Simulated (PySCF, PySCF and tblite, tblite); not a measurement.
# C8H12O3: conformers and averaged spectra, part 2 of 3

PySCF and tblite. Atoms count from 0.

## Step 6: Shieldings, conformer 2: mPW1PW91/6-31G*

What the job is given:

```
{"job": {"xc": "mPW1PW91", "basis": "6-31G*", "kind": "nmr", "pop": false}, "charge": 0, "multiplicity": 1}
C      3.038753    -0.216540     1.510835
C      2.308494     0.317653     0.306659
O      2.707060     1.182706    -0.424065
O      1.132442    -0.307220     0.158298
C      0.324537     0.077563    -0.959798
C     -0.542615     1.296129    -0.616226
C     -1.477519     0.970329     0.544943
C     -2.361034    -0.224920     0.205344
C     -1.501842    -1.448864    -0.141061
C     -0.602705    -1.089615    -1.289215
O     -0.637330    -1.598099    -2.377441
H      3.025511    -1.302811     1.497881
H      4.059921     0.151199     1.509330
H      2.533627     0.121735     2.413119
H      0.979471     0.301898    -1.810601
H      0.110570     2.133802    -0.364854
H     -1.118938     1.565154    -1.503347
H     -2.098192     1.840111     0.766948
H     -0.884104     0.743026     1.433064
H     -3.008602    -0.466868     1.049858
H     -2.997453     0.018397    -0.648394
H     -0.879187    -1.707686     0.717026
H     -2.126691    -2.300610    -0.411029
```

Output:

```text
coarse grid: 19392 points
cycle   1  E = -537.4489160893  dE =  1.872e+00  |g| = 1.171e+00  |ddm| = 4.517e+00
cycle   2  E = -536.7470064422  dE =  7.019e-01  |g| = 2.234e+00  |ddm| = 2.889e+00
cycle   3  E = -537.7019572217  dE = -9.550e-01  |g| = 3.418e-01  |ddm| = 2.193e+00
cycle   4  E = -537.7248862204  dE = -2.293e-02  |g| = 1.108e-01  |ddm| = 3.641e-01
cycle   5  E = -537.7269272820  dE = -2.041e-03  |g| = 3.570e-02  |ddm| = 9.266e-02
cycle   6  E = -537.7271886272  dE = -2.613e-04  |g| = 1.011e-02  |ddm| = 3.319e-02
cycle   7  E = -537.7272053572  dE = -1.673e-05  |g| = 4.585e-03  |ddm| = 1.011e-02
cycle   8  E = -537.7272092583  dE = -3.901e-06  |g| = 9.861e-04  |ddm| = 4.029e-03
final grid: 187752 points
cycle   9  E = -537.6316373757  dE = -3.806e-05  |g| = 1.146e-02  |ddm| = 3.385e-02
cycle  10  E = -537.6315884172  dE =  4.896e-05  |g| = 1.946e-02  |ddm| = 2.496e-02
cycle  11  E = -537.6316651688  dE = -7.675e-05  |g| = 2.914e-03  |ddm| = 1.656e-02
cycle  12  E = -537.6316668331  dE = -1.664e-06  |g| = 4.572e-04  |ddm| = 2.423e-03
cycle  13  E = -537.6316668686  dE = -3.550e-08  |g| = 1.675e-04  |ddm| = 4.651e-04
cycle  14  E = -537.6316668735  dE = -4.934e-09  |g| = 6.133e-05  |ddm| = 1.730e-04
cycle  15  E = -537.6316668741  dE = -6.116e-10  |g| = 2.808e-05  |ddm| = 6.205e-05
converged SCF energy = -537.6316668741

GIAO shielding tensors (ppm)
atom      isotropic    diamagn.    paramagn.     s11        s22        s33       span
  0 C      174.164     252.017     -77.853    153.290    167.818    201.383     48.092
  1 C       36.271     244.089    -207.817    -55.495     74.631     89.678    145.172
  2 O      -67.867     400.079    -467.946   -340.811   -174.522    311.734    652.546
  3 O      149.675     401.083    -251.409    -11.801    208.009    252.816    264.617
  4 C      120.563     245.075    -124.512    102.062    122.261    137.366     35.303
  5 C      161.118     247.317     -86.199    152.469    160.473    170.412     17.944
  6 C      173.834     245.365     -71.531    166.982    172.990    181.531     14.549
  7 C      165.954     243.210     -77.256    153.558    165.939    178.365     24.808
  8 C      156.835     250.989     -94.154    141.659    154.960    173.886     32.227
  9 C       -2.337     247.167    -249.505    -79.370    -43.786    116.144    195.514
 10 O     -271.067     394.612    -665.678   -825.846   -334.173    346.820   1172.666
 11 H       30.397      29.447       0.950     26.424     30.422     34.345      7.921
 12 H       30.672      27.205       3.467     26.566     29.145     36.305      9.738
 13 H       30.301      29.797       0.504     26.725     30.067     34.112      7.386
 14 H       27.323      32.344      -5.021     23.627     27.512     30.828      7.201
 15 H       29.854      31.571      -1.717     25.150     29.468     34.944      9.794
 16 H       30.792      31.502      -0.710     26.955     29.258     36.163      9.208
 17 H       30.825      30.205       0.620     26.077     28.922     37.475     11.398
 18 H       30.381      31.629      -1.248     26.654     29.944     34.546      7.892
 19 H       30.293      29.082       1.211     25.530     28.452     36.897     11.367
 20 H       30.645      29.806       0.839     26.536     29.227     36.173      9.637
 21 H       29.391      31.422      -2.032     25.473     30.191     32.508      7.035
 22 H       30.238      30.162       0.076     26.552     28.467     35.696      9.144
```

Wall time 2 min (1 thread of Intel Xeon at 2.50GHz, shared host); peak memory 0.93 GiB.

Key values: HOMO -6.97 eV, LUMO -0.44 eV; dipole 3.71 D.

## Step 7: Single-point energy, conformer 2: PBE0/def2-SVP

Changed since step 6:

```diff
@@ -1,2 +1,2 @@
-{"job": {"xc": "mPW1PW91", "basis": "6-31G*", "kind": "nmr", "pop": false}, "charge": 0, "multiplicity": 1}
+{"job": {"xc": "PBE0", "basis": "def2-SVP", "kind": "sp"}, "charge": 0, "multiplicity": 1}
 C      3.038753    -0.216540     1.510835
```

Output:

```text
coarse grid: 19392 points
cycle   1  E = -536.4066310426  dE =  1.783e+00  |g| = 1.142e+00  |ddm| = 5.073e+00
cycle   2  E = -535.6962576689  dE =  7.104e-01  |g| = 2.230e+00  |ddm| = 4.020e+00
cycle   3  E = -536.6489273966  dE = -9.527e-01  |g| = 3.236e-01  |ddm| = 3.115e+00
cycle   4  E = -536.6690808773  dE = -2.015e-02  |g| = 1.098e-01  |ddm| = 3.768e-01
cycle   5  E = -536.6711013866  dE = -2.021e-03  |g| = 3.364e-02  |ddm| = 1.033e-01
cycle   6  E = -536.6713323126  dE = -2.309e-04  |g| = 1.020e-02  |ddm| = 3.552e-02
cycle   7  E = -536.6713492468  dE = -1.693e-05  |g| = 4.553e-03  |ddm| = 1.190e-02
cycle   8  E = -536.6713531307  dE = -3.884e-06  |g| = 9.191e-04  |ddm| = 5.471e-03
final grid: 187752 points
cycle   9  E = -536.7686636649  dE = -3.406e-05  |g| = 1.633e-02  |ddm| = 5.441e-02
cycle  10  E = -536.7685522070  dE =  1.115e-04  |g| = 2.885e-02  |ddm| = 4.120e-02
cycle  11  E = -536.7687164777  dE = -1.643e-04  |g| = 3.732e-03  |ddm| = 2.938e-02
cycle  12  E = -536.7687191989  dE = -2.721e-06  |g| = 4.715e-04  |ddm| = 3.804e-03
cycle  13  E = -536.7687192361  dE = -3.726e-08  |g| = 1.859e-04  |ddm| = 5.762e-04
cycle  14  E = -536.7687192425  dE = -6.345e-09  |g| = 7.178e-05  |ddm| = 2.302e-04
cycle  15  E = -536.7687192433  dE = -8.456e-10  |g| = 3.045e-05  |ddm| = 8.361e-05
converged SCF energy = -536.7687192433
```

It took 66 s on 1 thread of Intel Xeon at 2.50GHz, shared host; peak memory 0.83 GiB.

In short: HOMO -7.10 eV, LUMO -0.58 eV; dipole 3.67 D.

## Step 8: Shieldings, conformer 3: mPW1PW91/6-31G*

What the job is given:

```
{"job": {"xc": "mPW1PW91", "basis": "6-31G*", "kind": "nmr", "pop": false}, "charge": 0, "multiplicity": 1}
C      3.820971    -0.158156     0.274159
C      2.465079    -0.535060    -0.252743
O      2.209413    -1.524834    -0.884634
O      1.555573     0.399938     0.063556
C      0.199402     0.081697    -0.219375
C     -0.612722     1.365017    -0.374212
C     -2.065641     1.059830    -0.770016
C     -2.466185    -0.382703    -0.442845
C     -1.885944    -0.830862     0.891822
C     -0.379525    -0.754826     0.918275
O      0.306931    -1.260716     1.764870
H      3.939246     0.921054     0.271311
H      3.891265    -0.513607     1.300653
H      4.593672    -0.637979    -0.318651
H      0.167695    -0.522765    -1.137967
H     -0.574105     1.897005     0.577780
H     -0.132802     1.998771    -1.120387
H     -2.205086     1.227955    -1.838584
H     -2.727210     1.749627    -0.244309
H     -3.554215    -0.460557    -0.415809
H     -2.112196    -1.053582    -1.227469
H     -2.249618    -0.187761     1.698969
H     -2.188751    -1.850501     1.137422
```

Output:

```text
coarse grid: 19392 points
cycle   1  E = -537.4451037133  dE =  1.883e+00  |g| = 1.176e+00  |ddm| = 4.533e+00
cycle   2  E = -536.7429025184  dE =  7.022e-01  |g| = 2.235e+00  |ddm| = 2.903e+00
cycle   3  E = -537.7051377109  dE = -9.622e-01  |g| = 3.086e-01  |ddm| = 2.179e+00
cycle   4  E = -537.7240831850  dE = -1.895e-02  |g| = 1.036e-01  |ddm| = 3.370e-01
cycle   5  E = -537.7258731538  dE = -1.790e-03  |g| = 3.336e-02  |ddm| = 8.831e-02
cycle   6  E = -537.7261024362  dE = -2.293e-04  |g| = 9.020e-03  |ddm| = 3.148e-02
cycle   7  E = -537.7261152486  dE = -1.281e-05  |g| = 4.520e-03  |ddm| = 9.664e-03
cycle   8  E = -537.7261190721  dE = -3.823e-06  |g| = 9.880e-04  |ddm| = 4.059e-03
final grid: 187752 points
cycle   9  E = -537.6291447172  dE = -3.831e-05  |g| = 1.112e-02  |ddm| = 3.078e-02
cycle  10  E = -537.6290998702  dE =  4.485e-05  |g| = 1.870e-02  |ddm| = 2.381e-02
cycle  11  E = -537.6291707450  dE = -7.087e-05  |g| = 2.652e-03  |ddm| = 1.598e-02
cycle  12  E = -537.6291721334  dE = -1.388e-06  |g| = 4.055e-04  |ddm| = 2.190e-03
cycle  13  E = -537.6291721614  dE = -2.804e-08  |g| = 1.424e-04  |ddm| = 4.302e-04
cycle  14  E = -537.6291721653  dE = -3.842e-09  |g| = 3.748e-05  |ddm| = 1.406e-04
cycle  15  E = -537.6291721655  dE = -2.897e-10  |g| = 9.782e-06  |ddm| = 4.469e-05
converged SCF energy = -537.6291721655

GIAO shielding tensors (ppm)
atom      isotropic    diamagn.    paramagn.     s11        s22        s33       span
  0 C      174.608     252.593     -77.984    154.872    168.244    200.709     45.836
  1 C       34.924     243.560    -208.636    -56.002     70.707     90.067    146.069
  2 O      -53.458     402.158    -455.616   -313.519   -169.257    322.401    635.920
  3 O      146.533     400.483    -253.950     -6.498    211.853    234.244    240.742
  4 C      123.135     250.372    -127.237     97.409    114.046    157.949     60.540
  5 C      172.349     247.291     -74.942    152.885    177.438    186.726     33.841
  6 C      175.778     242.401     -66.623    166.323    179.109    181.901     15.578
  7 C      176.255     244.524     -68.269    169.281    176.608    182.877     13.596
  8 C      159.735     250.695     -90.960    149.749    154.572    174.884     25.134
  9 C       -1.409     247.232    -248.640    -74.730    -37.974    108.478    183.208
 10 O     -253.157     398.002    -651.159   -802.080   -345.015    387.623   1189.704
 11 H       30.525      29.771       0.754     26.249     30.908     34.419      8.170
 12 H       30.026      28.694       1.332     26.633     28.936     34.508      7.875
 13 H       30.677      27.044       3.632     26.834     29.092     36.104      9.271
 14 H       26.603      33.568      -6.966     21.039     26.861     31.907     10.868
 15 H       30.543      32.172      -1.628     25.864     30.125     35.641      9.777
 16 H       30.385      31.408      -1.023     25.156     30.176     35.824     10.667
 17 H       30.377      29.396       0.982     25.488     29.090     36.554     11.067
 18 H       30.577      29.635       0.943     25.596     29.235     36.901     11.305
 19 H       30.649      29.139       1.510     25.709     28.805     37.433     11.724
 20 H       30.360      30.365      -0.005     27.089     28.299     35.692      8.604
 21 H       30.123      30.316      -0.194     27.010     28.601     34.756      7.746
 22 H       30.044      29.656       0.387     25.442     29.184     35.505     10.063
```

Run time: 1.8 min. Hardware: 1 thread of Intel Xeon at 2.50GHz, shared host; peak memory 0.93 GiB.

In short: HOMO -6.97 eV, LUMO -0.26 eV; dipole 3.51 D.

## Step 9: Single-point energy, conformer 3: PBE0/def2-SVP

Changed since step 8:

```diff
@@ -1,2 +1,2 @@
-{"job": {"xc": "mPW1PW91", "basis": "6-31G*", "kind": "nmr", "pop": false}, "charge": 0, "multiplicity": 1}
+{"job": {"xc": "PBE0", "basis": "def2-SVP", "kind": "sp"}, "charge": 0, "multiplicity": 1}
 C      3.820971    -0.158156     0.274159
```

Output:

```text
coarse grid: 19392 points
cycle   1  E = -536.4040088712  dE =  1.794e+00  |g| = 1.145e+00  |ddm| = 5.152e+00
cycle   2  E = -535.6946803021  dE =  7.093e-01  |g| = 2.228e+00  |ddm| = 4.050e+00
cycle   3  E = -536.6520923871  dE = -9.574e-01  |g| = 2.921e-01  |ddm| = 3.094e+00
cycle   4  E = -536.6687032500  dE = -1.661e-02  |g| = 1.035e-01  |ddm| = 3.691e-01
cycle   5  E = -536.6705099629  dE = -1.807e-03  |g| = 3.101e-02  |ddm| = 1.035e-01
cycle   6  E = -536.6707074250  dE = -1.975e-04  |g| = 9.154e-03  |ddm| = 3.291e-02
cycle   7  E = -536.6707205962  dE = -1.317e-05  |g| = 4.499e-03  |ddm| = 1.159e-02
cycle   8  E = -536.6707244162  dE = -3.820e-06  |g| = 9.181e-04  |ddm| = 5.427e-03
final grid: 187752 points
cycle   9  E = -536.7667224636  dE = -3.660e-05  |g| = 1.596e-02  |ddm| = 5.099e-02
cycle  10  E = -536.7666180265  dE =  1.044e-04  |g| = 2.801e-02  |ddm| = 3.992e-02
cycle  11  E = -536.7667727218  dE = -1.547e-04  |g| = 3.370e-03  |ddm| = 2.879e-02
cycle  12  E = -536.7667749536  dE = -2.232e-06  |g| = 4.529e-04  |ddm| = 3.562e-03
cycle  13  E = -536.7667749886  dE = -3.497e-08  |g| = 1.558e-04  |ddm| = 6.172e-04
cycle  14  E = -536.7667749936  dE = -5.008e-09  |g| = 3.947e-05  |ddm| = 1.895e-04
cycle  15  E = -536.7667749939  dE = -3.211e-10  |g| = 1.261e-05  |ddm| = 6.176e-05
converged SCF energy = -536.7667749939
```

Wall time 68 s (1 thread of Intel Xeon at 2.50GHz, shared host); peak memory 0.83 GiB.

In short: HOMO -7.12 eV, LUMO -0.44 eV; dipole 3.47 D.

## Step 10: Boltzmann average: properties at mPW1PW91/6-31G*

What the job is given:

```
{"job": {"study": "conf", "smiles": "CC(=O)O[C@@H]1CCCCC1=O", "search": {"seed": 9632, "n_embed": 150, "ff_keep": 22, "window": 3.0, "nmax": 7, "temps": [200, 250, 298.15, 350, 400], "t_ref": 298.15, "order": 0.002}, "level": {"nmr": {"xc": "mPW1PW91", "basis": "6-31G*"}, "sp": {"xc": "PBE0", "basis": "def2-SVP"}}, "kind": "conf"}, "charge": 0, "multiplicity": 1}
C      3.822195    -0.244361    -0.060027
C      2.514777     0.338529     0.396596
O      2.358390     1.441035     0.849349
O      1.518564    -0.548500     0.247543
C      0.205714    -0.053013     0.474860
C     -0.751371    -1.228754     0.668848
C     -2.178896    -0.721545     0.841390
C     -2.604861     0.103859    -0.367907
C     -1.658157     1.290254    -0.577118
C     -0.241783     0.793932    -0.715447
O      0.466227     1.002467    -1.662513
H      4.645313     0.264898     0.431680
H      3.848032    -1.311604     0.137605
H      3.900531    -0.087223    -1.134301
H      0.216524     0.592226     1.365401
H     -0.681385    -1.875872    -0.207459
H     -0.435671    -1.805828     1.539436
H     -2.242820    -0.110052     1.744239
H     -2.851925    -1.571660     0.963444
H     -2.593607    -0.524620    -1.260827
H     -3.622484     0.473614    -0.231236
H     -1.929720     1.852558    -1.471161
H     -1.708339     1.956644     0.286607
```

Output:

```text
conformer  sym    E(xTB)   E(DFT)   G(298.15 K)  weight  dipole/D
    1     C1      0.000    0.000    0.000   0.9817    3.446
    2     C1      0.965    2.717    2.422   0.0165    3.674
    3     C1      3.203    4.191    3.713   0.0019    3.465

mean shielding (ppm) by class
class atoms           200 K      250 K   298.15 K      350 K      400 K
  0 C  0             174.63    174.628    174.623    174.616    174.607
  1 C  1             34.929     34.936     34.949      34.97     34.995
  2 O  2            -58.308    -58.355    -58.441    -58.574     -58.73
  3 O  3            141.574    141.618    141.703    141.843     142.02
  4 C  4            119.819    119.825    119.836    119.858    119.888
  5 C  5            162.511    162.509    162.508    162.517    162.538
  6 C  6            170.731    170.749    170.786    170.849    170.932
  7 C  7            167.129    167.127    167.128    167.138     167.16
  8 C  8            156.411    156.415    156.424     156.44    156.464
  9 C  9              0.945      0.927      0.892      0.834      0.761
 10 O  10           -249.13   -249.245   -249.462   -249.814   -250.246
 11 H  11,12,13      30.421     30.421     30.422     30.422     30.423
 12 H  14            27.091     27.092     27.093     27.096     27.098
 13 H  15            30.557     30.553     30.546     30.536     30.522
 14 H  16            30.181     30.184      30.19       30.2     30.213
 15 H  17            30.556     30.557      30.56     30.563     30.568
 16 H  18            30.455     30.455     30.454     30.454     30.453
 17 H  19             30.73     30.728     30.723     30.716     30.708
 18 H  20            30.358      30.36     30.363     30.367     30.372
 19 H  21             30.09     30.086     30.079     30.069     30.056
 20 H  22            30.056     30.057     30.059     30.061     30.065
```

The search (ETKDG, MMFF94s, GFN2-xTB) embedded 150 structures, kept 7 distinct ones after the force field and 4 after xTB; 3 were carried on (window 3.0 kcal/mol at the search's own energies). Energies: PBE0/def2-SVP with D3(BJ).

Conformer by conformer (298 K):

```tsv
no.	group	mirror pair	ΔE xTB	ΔE DFT	ΔG	weight (%)	μ (D)	O2–C1–O3–C4 (°)	C1–O3–C4–C5 (°)	A, B, C (GHz)
1	C1	no	0.00	0.00	0.00	98.2	3.45	9	-164	2.31, 0.73, 0.64
2	C1	no	0.96	2.72	2.42	1.6	3.67	1	-86	1.78, 0.77, 0.70
3	C1	no	3.20	4.19	3.71	0.2	3.46	9	-156	2.19, 0.73, 0.64
```

Energies in kcal/mol. ΔG holds xTB vibrations and rotation, symmetry numbers and mirror pairs.

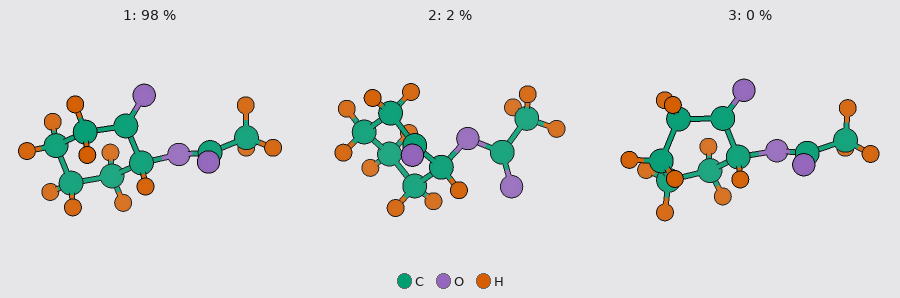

Conformers, most populated first.

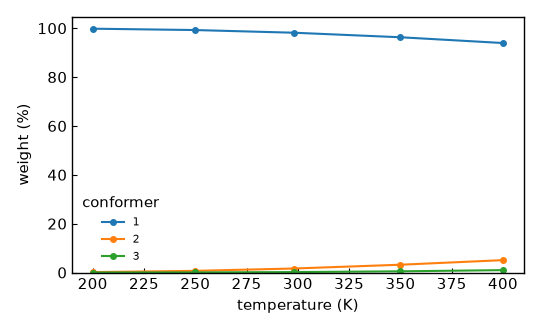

Weights against temperature.

How the weights hang on the way they are made:

```tsv
scheme	1	2	3	mean μ (D)
DFT free energy	98	2	0	3.45
DFT energy, symmetry counted	99	1	0	3.45
DFT energy alone	99	1	0	3.45
xTB energy, symmetry counted	83	16	0	3.48
xTB free energy	75	24	1	3.50
lowest conformer only	100	0	0	3.45
equal weights	33	33	33	3.53
conformers found from three starts alone	0	0	100	3.46
```

Shifts against references run at the same level (¹⁷O H2O 325.1, ¹³C TMS 196.0, ¹H TMS 32.45 ppm of shielding), by class of atoms, at 298 K:

```tsv
atoms	environment	no. 1	no. 2	no. 3	average
C9	ketone carbonyl carbon	195.0	198.3	197.4	195.1
C1	ester carbonyl carbon	161.0	159.7	161.0	161.0
C4	sp3 CH bonded to O, α to a carbonyl	76.1	75.4	72.8	76.1
C8	sp3 CH2 α to a carbonyl	39.5	39.1	36.2	39.5
C5	sp3 CH2 in a ring	33.4	34.8	23.6	33.4
C7	sp3 CH2 in a ring	28.8	30.0	19.7	28.8
C6	sp3 CH2 in a ring	25.2	22.1	20.2	25.2
C0	methyl carbon α to a carbonyl	21.3	21.8	21.3	21.3
H14	hydrogen on an sp3 CH bonded to O, α to a carbonyl	5.36	5.13	5.85	5.36
H22	hydrogen on an sp3 CH2 α to a carbonyl	2.39	2.21	2.40	2.39
H21	hydrogen on an sp3 CH2 α to a carbonyl	2.36	3.06	2.33	2.37
H16	hydrogen on an sp3 CH2 in a ring	2.27	1.66	2.06	2.26
H20	hydrogen on an sp3 CH2 in a ring	2.09	1.80	2.09	2.09
H11, H12, H13	hydrogen on a methyl carbon α to a carbonyl	2.03	1.99	2.04	2.03
H18	hydrogen on an sp3 CH2 in a ring	1.99	2.07	1.87	1.99
H15	hydrogen on an sp3 CH2 in a ring	1.89	2.59	1.91	1.90
H17	hydrogen on an sp3 CH2 in a ring	1.89	1.62	2.07	1.89
H19	hydrogen on an sp3 CH2 in a ring	1.72	2.16	1.80	1.73
O10	ketone oxygen	574.2	596.1	578.2	574.5
O2	ester carbonyl oxygen	383.4	392.9	378.5	383.5
O3	ester alkoxy oxygen	183.5	175.4	178.5	183.4
```

Effective distances for nuclear Overhauser effects, ⟨r⁻⁶⟩^(−1/6) over all pairs of two classes (Å): H19···H20 1.76; H15···H16 1.77; H17···H18 1.77; H21···H22 1.77; H18···H19 2.47; H15···H18 2.48; H17···H20 2.48; H19···H21 2.48.

(Part 2 of 3 ends here.)
